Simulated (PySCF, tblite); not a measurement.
# F4Ge2H8N2OSi, an adsorbate on a surface model (Ge site with back bonds N[SiH3], O[GeH3], F): infrared bands, NMR shifts, interaction energy, core binding energies and electronic excitations, part 2 of 4

tblite 0.8.0 and PySCF 2.14.0. Atoms count from 0, parts from 1.

## (4) NMR shieldings: PBE0/pcSseg-1

What the job is given:

```
{"job": {"kind": "nmr", "xc": "PBE0", "basis": "pcSseg-1"}, "charge": 0, "multiplicity": 1, "parts": [{"atoms": "0-13", "charge": 0, "multiplicity": 1}, {"atoms": "14-17", "charge": 0, "multiplicity": 1}]}
Ge     0.006061    -1.113414    -1.288875
N      1.405674    -0.028179    -0.983459
Si     1.872746     0.679190     0.531208
O     -1.134731    -1.109217    -0.017102
Ge    -2.106441    -0.008658     0.936690
F     -0.742216    -0.424976    -2.730002
H      0.240804    -2.543480    -1.640488
H      1.718417     0.456529    -1.809763
H      0.886819     1.651281     1.039102
H      3.139090     1.345656     0.225611
H      2.014914    -0.424646     1.482660
H     -1.334734     0.240296     2.198673
H     -3.353931    -0.803316     1.183057
H     -2.367686     1.248939     0.167849
F     -2.565452    -2.416269    -2.179998
N     -3.649329    -1.639604    -2.441120
F     -3.389334    -1.128877    -3.662963
F     -3.498274    -0.567962    -1.608313
```

Method: GIAO PBE0/pcSseg-1 NMR shielding, non-relativistic, gas phase.

What it wrote:

```text
coarse grid: 77640 points
cycle   1  E = -5030.1207240224  dE = -1.207e-01  |g| = 1.911e+00  |ddm| = 4.135e+00
cycle   2  E = -5029.1909890546  dE =  9.297e-01  |g| = 3.060e+00  |ddm| = 2.496e+00
cycle   3  E = -5030.5636995600  dE = -1.373e+00  |g| = 3.917e-01  |ddm| = 1.734e+00
cycle   4  E = -5030.5823820887  dE = -1.868e-02  |g| = 1.600e-01  |ddm| = 2.869e-01
cycle   5  E = -5030.5856857393  dE = -3.304e-03  |g| = 4.234e-02  |ddm| = 1.037e-01
cycle   6  E = -5030.5859769932  dE = -2.913e-04  |g| = 8.009e-03  |ddm| = 2.983e-02
cycle   7  E = -5030.5859848262  dE = -7.833e-06  |g| = 3.394e-03  |ddm| = 6.063e-03
cycle   8  E = -5030.5859866317  dE = -1.806e-06  |g| = 1.004e-03  |ddm| = 2.357e-03
final grid: 160592 points
cycle   9  E = -5030.5859965760  dE =  1.151e-07  |g| = 1.724e-03  |ddm| = 2.346e-03
cycle  10  E = -5030.5859955109  dE =  1.065e-06  |g| = 3.051e-03  |ddm| = 2.592e-03
cycle  11  E = -5030.5859970666  dE = -1.556e-06  |g| = 1.414e-04  |ddm| = 1.682e-03
cycle  12  E = -5030.5859970693  dE = -2.745e-09  |g| = 2.759e-05  |ddm| = 9.322e-05
cycle  13  E = -5030.5859970695  dE = -1.219e-10  |g| = 1.071e-05  |ddm| = 2.344e-05
converged SCF energy = -5030.5859970695

GIAO shielding tensors (ppm)
atom      isotropic    diamagn.    paramagn.     s11        s22        s33       span
  0 Ge    1320.410    2756.510   -1436.100   1247.703   1335.096   1378.432    130.729
  1 N      247.393     329.190     -81.797    213.270    234.799    294.110     80.840
  2 Si     404.307     880.763    -476.456    361.641    390.863    460.418     98.776
  3 O      305.500     411.222    -105.721    248.105    319.992    348.404    100.299
  4 Ge    1404.612    2757.074   -1352.463   1283.987   1323.200   1606.648    322.661
  5 F      324.633     478.892    -154.258    267.540    318.076    388.285    120.745
  6 H       26.195      28.132      -1.937     18.872     20.800     38.913     20.041
  7 H       31.282      32.651      -1.370     21.795     28.299     43.752     21.957
  8 H       26.671      31.586      -4.915     22.295     26.492     31.227      8.932
  9 H       26.826      29.221      -2.395     22.846     24.703     32.929     10.083
 10 H       26.895      30.617      -3.722     23.721     24.794     32.169      8.448
 11 H       26.527      30.203      -3.676     19.096     23.047     37.437     18.341
 12 H       26.578      28.457      -1.879     19.297     22.774     37.663     18.367
 13 H       26.486      30.217      -3.731     20.298     23.122     36.038     15.739
 14 F       67.397     472.923    -405.527   -147.119     61.001    288.309    435.428
 15 N     -143.325     251.405    -394.730   -186.025   -173.072    -70.878    115.146
 16 F       68.026     470.724    -402.698   -140.026     56.742    287.362    427.389
 17 F       69.875     474.367    -404.492   -150.610     61.076    299.161    449.771

== part 1 alone, relaxed ==
coarse grid: 56624 points
cycle   1  E = -4676.6035949107  dE = -8.275e-01  |g| = 1.589e+00  |ddm| = 3.695e+00
cycle   2  E = -4676.1548182853  dE =  4.488e-01  |g| = 2.219e+00  |ddm| = 2.084e+00
cycle   3  E = -4676.8439550159  dE = -6.891e-01  |g| = 3.707e-01  |ddm| = 1.528e+00
cycle   4  E = -4676.8656781883  dE = -2.172e-02  |g| = 1.179e-01  |ddm| = 2.791e-01
cycle   5  E = -4676.8674705877  dE = -1.792e-03  |g| = 4.090e-02  |ddm| = 8.948e-02
cycle   6  E = -4676.8677519957  dE = -2.814e-04  |g| = 5.425e-03  |ddm| = 2.807e-02
cycle   7  E = -4676.8677551829  dE = -3.187e-06  |g| = 1.291e-03  |ddm| = 3.543e-03
final grid: 114784 points
cycle   8  E = -4676.8677273369  dE =  1.497e-07  |g| = 1.791e-03  |ddm| = 2.732e-03
cycle   9  E = -4676.8677265544  dE =  7.824e-07  |g| = 2.745e-03  |ddm| = 3.060e-03
cycle  10  E = -4676.8677278585  dE = -1.304e-06  |g| = 2.231e-04  |ddm| = 1.889e-03
cycle  11  E = -4676.8677278646  dE = -6.083e-09  |g| = 3.118e-05  |ddm| = 1.305e-04
cycle  12  E = -4676.8677278647  dE = -1.237e-10  |g| = 1.087e-05  |ddm| = 2.562e-05
converged SCF energy = -4676.8677278647

GIAO shielding tensors (ppm)
atom      isotropic    diamagn.    paramagn.     s11        s22        s33       span
  0 Ge    1323.062    2755.946   -1432.883   1254.322   1335.288   1379.577    125.255
  1 N      247.055     329.438     -82.383    213.885    233.013    294.266     80.381
  2 Si     404.249     880.566    -476.317    361.450    391.947    459.350     97.900
  3 O      306.177     410.266    -104.089    243.167    325.629    349.736    106.569
  4 Ge    1400.594    2757.020   -1356.425   1280.757   1312.403   1608.624    327.868
  5 F      329.771     477.191    -147.420    268.943    322.701    397.669    128.726
  6 H       26.229      27.929      -1.700     19.243     20.058     39.388     20.145
  7 H       31.221      32.370      -1.149     21.843     28.147     43.674     21.831
  8 H       26.591      31.276      -4.686     22.351     26.339     31.082      8.731
  9 H       26.797      29.033      -2.236     22.845     24.764     32.782      9.937
 10 H       26.874      30.550      -3.676     23.916     24.794     31.912      7.996
 11 H       26.422      30.023      -3.601     19.367     23.195     36.704     17.336
 12 H       26.472      28.257      -1.786     19.087     22.102     38.227     19.140
 13 H       26.345      29.864      -3.519     19.577     22.939     36.518     16.941

== part 2 alone, relaxed ==
coarse grid: 4320 points
cycle   1  E = -353.4736571300  dE =  6.553e-01  |g| = 1.077e+00  |ddm| = 1.835e+00
cycle   2  E = -352.9572150176  dE =  5.164e-01  |g| = 2.167e+00  |ddm| = 1.372e+00
cycle   3  E = -353.6784930194  dE = -7.213e-01  |g| = 5.921e-02  |ddm| = 8.819e-01
cycle   4  E = -353.6789930219  dE = -5.000e-04  |g| = 2.734e-02  |ddm| = 4.465e-02
cycle   5  E = -353.6790875101  dE = -9.449e-05  |g| = 3.914e-03  |ddm| = 1.209e-02
cycle   6  E = -353.6790905714  dE = -3.061e-06  |g| = 6.414e-04  |ddm| = 3.084e-03
final grid: 45808 points
cycle   7  E = -353.7170583663  dE = -1.109e-05  |g| = 2.969e-03  |ddm| = 7.018e-03
cycle   8  E = -353.7170556952  dE =  2.671e-06  |g| = 5.112e-03  |ddm| = 4.186e-03
cycle   9  E = -353.7170600629  dE = -4.368e-06  |g| = 3.872e-04  |ddm| = 2.341e-03
cycle  10  E = -353.7170600839  dE = -2.102e-08  |g| = 8.272e-05  |ddm| = 2.531e-04
cycle  11  E = -353.7170600851  dE = -1.168e-09  |g| = 1.653e-05  |ddm| = 7.226e-05
cycle  12  E = -353.7170600851  dE = -3.445e-11  |g| = 1.334e-05  |ddm| = 2.002e-05
converged SCF energy = -353.7170600851

GIAO shielding tensors (ppm)
atom      isotropic    diamagn.    paramagn.     s11        s22        s33       span
  0 F       74.274     470.573    -396.300   -146.440     65.870    303.391    449.831
  1 N     -143.233     287.681    -430.913   -178.425   -178.230    -73.043    105.382
  2 F       74.076     470.574    -396.498   -146.915     65.514    303.629    450.544
  3 F       74.135     470.573    -396.439   -146.777     65.619    303.561    450.338
```

It took 2.4 min on 1 thread of Arm Neoverse V1, shared host; peak memory 1.4 GiB.

Shifts follow as δ = σ(reference) − σ, with reference shieldings (ppm) from runs at the same level and on the same kind of geometry: 1H TMS 31.72, 29Si TMS 349.2, 19F CFCl3 170.9, 15N NH3 267.7, 17O H2O 336.1, 73Ge GeMe4 1331. The references are single molecules in the gas phase, so shifts against H2O, NH3, PH3, H3PO4 or CFCl3 are not on the usual liquid scales and can be off by tens of ppm.

```
atoms                                environment  σ (ppm)  δ (ppm)
   H6  hydrogen on a germanium bonded to F, N, O    26.20     5.52
  H13        hydrogen on a germanium bonded to O    26.49     5.23
  H11        hydrogen on a germanium bonded to O    26.53     5.19
  H12        hydrogen on a germanium bonded to O    26.58     5.14
   H8          hydrogen on a silicon bonded to N    26.67     5.05
   H9          hydrogen on a silicon bonded to N    26.83     4.89
  H10          hydrogen on a silicon bonded to N    26.89     4.82
   H7    hydrogen on a nitrogen bonded to Ge, Si    31.28     0.44
  Ge0             germanium bonded to F, N, O, H     1320       11
  Ge4                 germanium bonded to O, 3 H     1405      -74
  N15                     nitrogen bonded to 3 F   -143.3    411.1
   N1               nitrogen bonded to Ge, Si, H    247.4     20.3
  Si2                   silicon bonded to N, 3 H    404.3    -55.1
   O3                      oxygen bonded to 2 Ge    305.5     30.6
  F14                       fluorine bonded to N     67.4    103.5
  F16                       fluorine bonded to N     68.0    102.9
  F17                       fluorine bonded to N     69.9    101.1
   F5                      fluorine bonded to Ge    324.6   -153.7
```

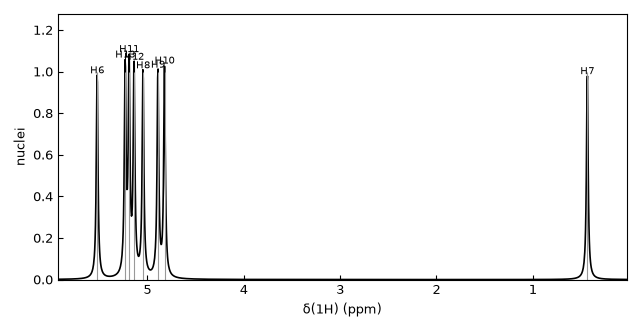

1H lines at the computed shifts, without couplings. Lines are broadened to a width of 0.02 ppm (Lorentzian).

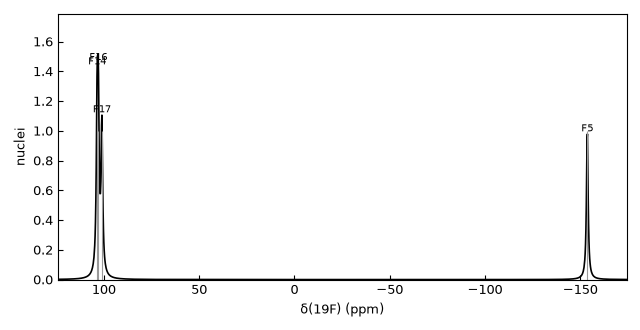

19F lines at the computed shifts, without couplings. Lines are broadened to a width of 1 ppm (Lorentzian).

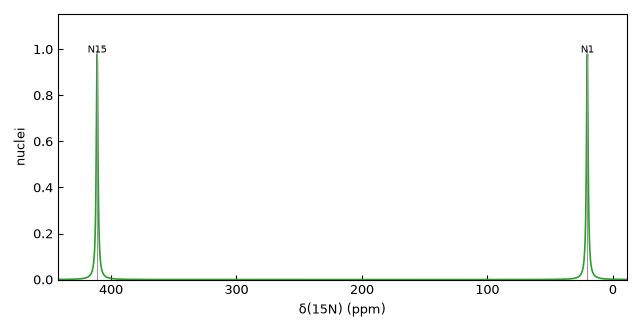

15N lines at the computed shifts, without couplings. Lines are broadened to a width of 2 ppm (Lorentzian).

Charges from the same density, by scheme (e):

```
atoms  Mulliken    IAO  Hirshfeld  ESP fit
  Ge0      1.35   1.33       0.53     0.89
   N1     -0.89  -0.92      -0.34    -0.84
  Si2      0.61   0.75       0.35     0.54
   O3     -0.95  -0.83      -0.34    -0.46
  Ge4      0.53   0.74       0.37     0.39
   F5     -0.52  -0.55      -0.28    -0.38
  F14     -0.20  -0.16      -0.03    -0.01
  N15      0.62   0.52       0.19     0.04
  F16     -0.19  -0.16      -0.05     0.00
  F17     -0.21  -0.17      -0.03    -0.01
```

IAO charges:

Ge0 1.33; N1 -0.92; Si2 0.75; O3 -0.83; Ge4 0.74; F5 -0.55; H6 -0.12; H7 0.28; H8 -0.15; H9 -0.12; H10 -0.13; H11 -0.11; H12 -0.09; H13 -0.10; F14 -0.16; N15 0.52; F16 -0.16; F17 -0.17

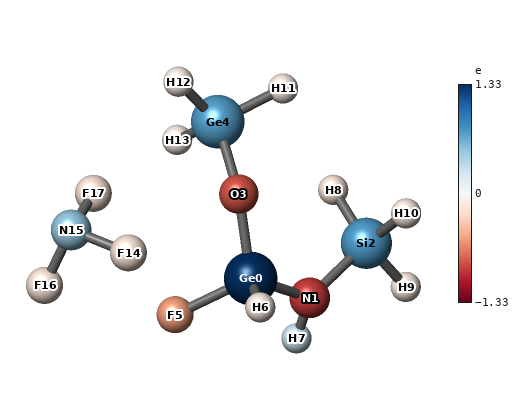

IAO charges, as colours on the atoms.

Mayer bond orders: Ge0–N1 0.89, N1–Si2 0.94, Ge0–O3 0.83, O3–Ge4 0.72, Ge0–F5 0.77, F14–N15 0.95, N15–F16 0.97, N15–F17 0.93.

Against the parts alone, each relaxed by itself:

```csv
atom,σ alone (ppm),σ in the cluster,shift on binding (ppm)
F14,74.27,67.40,+6.88
F16,74.08,68.03,+6.05
F5,329.77,324.63,+5.14
F17,74.13,69.88,+4.26
Ge4,1400.59,1404.61,-4.02
H13,26.34,26.49,-0.14
H12,26.47,26.58,-0.11
H11,26.42,26.53,-0.10
H8,26.59,26.67,-0.08
```

## (5) Counterpoise and decomposition: PBE0-D3(BJ)/def2-SVPD

Same as in step 4 but for these lines:

```diff
@@ -1,2 +1,2 @@
-{"job": {"kind": "nmr", "xc": "PBE0", "basis": "pcSseg-1"}, "charge": 0, "multiplicity": 1, "parts": [{"atoms": "0-13", "charge": 0, "multiplicity": 1}, {"atoms": "14-17", "charge": 0, "multiplicity": 1}]}
+{"job": {"kind": "inter", "xc": "PBE0", "basis": "def2-SVPD", "disp": "d3bj", "pairs": false}, "charge": 0, "multiplicity": 1, "parts": [{"atoms": "0-13", "charge": 0, "multiplicity": 1}, {"atoms": "14-17", "charge": 0, "multiplicity": 1}]}
 Ge     0.006061    -1.113414    -1.288875
```

Method: PBE0-D3(BJ)/def2-SVPD interaction energy, counterpoise and uncorrected, gas phase.

What it wrote:

```text
part 1, own basis, geometry of the cluster
coarse grid: 56624 points
cycle   1  E = -4676.3676753704  dE = -7.384e-01  |g| = 1.098e+00  |ddm| = 5.248e+00
cycle   2  E = -4675.9764449931  dE =  3.912e-01  |g| = 1.825e+00  |ddm| = 3.766e+00
cycle   3  E = -4676.5583176323  dE = -5.819e-01  |g| = 2.066e-01  |ddm| = 2.508e+00
cycle   4  E = -4676.5653331205  dE = -7.015e-03  |g| = 6.919e-02  |ddm| = 3.788e-01
cycle   5  E = -4676.5661062311  dE = -7.731e-04  |g| = 2.761e-02  |ddm| = 9.243e-02
cycle   6  E = -4676.5662322336  dE = -1.260e-04  |g| = 2.501e-03  |ddm| = 3.133e-02
cycle   7  E = -4676.5662334587  dE = -1.225e-06  |g| = 1.033e-03  |ddm| = 5.269e-03
final grid: 114784 points
cycle   8  E = -4676.5662046457  dE =  2.570e-07  |g| = 1.761e-03  |ddm| = 7.637e-03
cycle   9  E = -4676.5662034829  dE =  1.163e-06  |g| = 2.992e-03  |ddm| = 4.835e-03
cycle  10  E = -4676.5662052825  dE = -1.800e-06  |g| = 6.985e-05  |ddm| = 2.958e-03
cycle  11  E = -4676.5662052834  dE = -9.150e-10  |g| = 2.230e-05  |ddm| = 1.355e-04
converged SCF energy = -4676.5662052834

part 2, own basis, geometry of the cluster
coarse grid: 4320 points
cycle   1  E = -353.2602647524  dE =  6.391e-01  |g| = 1.008e+00  |ddm| = 2.121e+00
cycle   2  E = -352.8092833570  dE =  4.510e-01  |g| = 1.970e+00  |ddm| = 1.746e+00
cycle   3  E = -353.4511015602  dE = -6.418e-01  |g| = 7.041e-02  |ddm| = 1.114e+00
cycle   4  E = -353.4517513918  dE = -6.498e-04  |g| = 3.956e-02  |ddm| = 7.494e-02
cycle   5  E = -353.4519784846  dE = -2.271e-04  |g| = 9.873e-03  |ddm| = 2.767e-02
cycle   6  E = -353.4519933231  dE = -1.484e-05  |g| = 3.313e-03  |ddm| = 7.712e-03
cycle   7  E = -353.4519953180  dE = -1.995e-06  |g| = 3.887e-04  |ddm| = 2.738e-03
final grid: 45808 points
cycle   8  E = -353.4913936056  dE = -3.921e-06  |g| = 3.714e-03  |ddm| = 1.107e-02
cycle   9  E = -353.4913887205  dE =  4.885e-06  |g| = 6.562e-03  |ddm| = 6.340e-03
cycle  10  E = -353.4913961357  dE = -7.415e-06  |g| = 2.611e-04  |ddm| = 3.863e-03
cycle  11  E = -353.4913961480  dE = -1.232e-08  |g| = 5.061e-05  |ddm| = 2.545e-04
cycle  12  E = -353.4913961484  dE = -3.636e-10  |g| = 2.921e-05  |ddm| = 5.243e-05
converged SCF energy = -353.4913961484

part 1, own basis, relaxed alone
coarse grid: 56624 points
cycle   1  E = -4676.3665504786  dE = -7.328e-01  |g| = 1.099e+00  |ddm| = 5.380e+00
cycle   2  E = -4675.9645106349  dE =  4.020e-01  |g| = 1.838e+00  |ddm| = 3.762e+00
cycle   3  E = -4676.5567955869  dE = -5.923e-01  |g| = 2.149e-01  |ddm| = 2.484e+00
cycle   4  E = -4676.5644817209  dE = -7.686e-03  |g| = 7.036e-02  |ddm| = 3.862e-01
cycle   5  E = -4676.5652835316  dE = -8.018e-04  |g| = 2.808e-02  |ddm| = 9.384e-02
cycle   6  E = -4676.5654150551  dE = -1.315e-04  |g| = 2.572e-03  |ddm| = 3.193e-02
cycle   7  E = -4676.5654164366  dE = -1.382e-06  |g| = 8.588e-04  |ddm| = 5.718e-03
final grid: 114784 points
cycle   8  E = -4676.5653404364  dE =  1.200e-07  |g| = 1.420e-03  |ddm| = 6.911e-03
cycle   9  E = -4676.5653396943  dE =  7.421e-07  |g| = 2.396e-03  |ddm| = 3.834e-03
cycle  10  E = -4676.5653408551  dE = -1.161e-06  |g| = 6.299e-05  |ddm| = 2.340e-03
cycle  11  E = -4676.5653408559  dE = -8.322e-10  |g| = 2.054e-05  |ddm| = 1.429e-04
converged SCF energy = -4676.5653408559

part 2, own basis, relaxed alone
coarse grid: 4320 points
cycle   1  E = -353.2589985371  dE =  6.376e-01  |g| = 1.011e+00  |ddm| = 2.113e+00
cycle   2  E = -352.7993255722  dE =  4.597e-01  |g| = 1.985e+00  |ddm| = 1.752e+00
cycle   3  E = -353.4514630792  dE = -6.521e-01  |g| = 6.955e-02  |ddm| = 1.120e+00
cycle   4  E = -353.4521221228  dE = -6.590e-04  |g| = 3.734e-02  |ddm| = 7.345e-02
cycle   5  E = -353.4523343499  dE = -2.122e-04  |g| = 3.564e-03  |ddm| = 2.451e-02
cycle   6  E = -353.4523371508  dE = -2.801e-06  |g| = 5.429e-04  |ddm| = 4.054e-03
final grid: 45808 points
cycle   7  E = -353.4918437890  dE = -4.200e-06  |g| = 3.541e-03  |ddm| = 1.290e-02
cycle   8  E = -353.4918392867  dE =  4.502e-06  |g| = 6.290e-03  |ddm| = 5.907e-03
cycle   9  E = -353.4918461010  dE = -6.814e-06  |g| = 2.391e-04  |ddm| = 3.682e-03
cycle  10  E = -353.4918461117  dE = -1.070e-08  |g| = 4.460e-05  |ddm| = 2.478e-04
cycle  11  E = -353.4918461122  dE = -4.630e-10  |g| = 9.188e-06  |ddm| = 5.319e-05
converged SCF energy = -353.4918461122

cluster
final grid: 160592 points
cycle   1  E = -5030.0550457832  dE = -5.437e-03  |g| = 2.416e-02  |ddm| = 2.431e+00
cycle   2  E = -5030.0550303630  dE =  1.542e-05  |g| = 2.811e-02  |ddm| = 1.151e-01
cycle   3  E = -5030.0551539921  dE = -1.236e-04  |g| = 6.016e-03  |ddm| = 3.317e-02
cycle   4  E = -5030.0551600188  dE = -6.027e-06  |g| = 1.102e-03  |ddm| = 7.141e-03
cycle   5  E = -5030.0551601976  dE = -1.789e-07  |g| = 6.125e-04  |ddm| = 2.889e-03
cycle   6  E = -5030.0551602666  dE = -6.892e-08  |g| = 1.370e-04  |ddm| = 8.354e-04
cycle   7  E = -5030.0551602698  dE = -3.278e-09  |g| = 3.493e-05  |ddm| = 2.251e-04
cycle   8  E = -5030.0551602700  dE = -2.074e-10  |g| = 1.188e-05  |ddm| = 6.614e-05
converged SCF energy = -5030.0551602700

part 1 in the basis of the cluster
final grid: 160592 points
cycle   1  E = -4676.5680803293  dE = -1.880e-03  |g| = 2.835e-03  |ddm| = 2.022e+00
cycle   2  E = -4676.5680826516  dE = -2.322e-06  |g| = 1.602e-03  |ddm| = 7.278e-02
cycle   3  E = -4676.5680829245  dE = -2.730e-07  |g| = 9.407e-04  |ddm| = 6.444e-03
cycle   4  E = -4676.5680830296  dE = -1.051e-07  |g| = 2.755e-04  |ddm| = 1.482e-03
cycle   5  E = -4676.5680830423  dE = -1.262e-08  |g| = 6.203e-05  |ddm| = 3.706e-04
cycle   6  E = -4676.5680830429  dE = -6.376e-10  |g| = 1.212e-05  |ddm| = 9.736e-05
converged SCF energy = -4676.5680830429

part 2 in the basis of the cluster
final grid: 160592 points
cycle   1  E = -353.4927675208  dE = -1.365e-03  |g| = 2.476e-03  |ddm| = 9.042e-01
cycle   2  E = -353.4927689775  dE = -1.457e-06  |g| = 1.663e-03  |ddm| = 3.293e-02
cycle   3  E = -353.4927691818  dE = -2.043e-07  |g| = 1.211e-03  |ddm| = 2.492e-03
cycle   4  E = -353.4927694265  dE = -2.447e-07  |g| = 7.669e-05  |ddm| = 9.092e-04
cycle   5  E = -353.4927694274  dE = -9.152e-10  |g| = 1.616e-05  |ddm| = 9.699e-05
converged SCF energy = -353.4927694274

Interaction energy (kcal/mol)
  counterpoise        1.625
  uncorrected        -0.415
  dispersion part    -1.947
  deformation        -0.220
  binding             1.405

Decomposition of the uncorrected value (kcal/mol)
  electrostatic      -5.367
  Pauli              10.382
  orbital            -3.484
  dispersion         -1.947

Charge of each part in the cluster: -0.007 0.007
```

It took 2.4 min on 1 thread of Arm Neoverse V1, shared host; peak memory 1 GiB.

Contacts at this geometry (a selection, picked against the atoms' radii; other short pairs can be missing):

```
    atoms  distance (Å)  kind (by distance and angle)  angle (°)
Ge4···F17          2.95                   tetrel bond        177
Ge0···F14          3.02                   tetrel bond        167
```

The decomposition goes in steps from the parts' own densities: electrostatics between them unchanged, then the rise on making their orbitals orthogonal (called Pauli here; it holds the exchange-correlation between the parts too, so it can be small or negative at long range), then orbital relaxation, then the dispersion term. Charges of the parts share the cluster's density out in proportion to the parts' own densities.

The SCF energies in the log hold no dispersion term; the tabulated energies do.

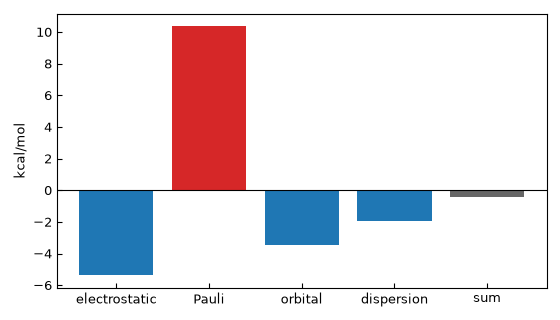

The terms of the uncorrected interaction energy.

The parts:

```
part                         SMILES  deformation (kcal/mol)  HOMO alone (eV)  charge in the cluster (e)
   1  [F][GeH]([NH][SiH3])[O][GeH3]                   -0.50            -7.89                     -0.007
   2                         FN(F)F                    0.28           -10.22                      0.007
```

A deformation below zero shows that the part was relaxed at another level.

(Continued in part 3 of 4.)
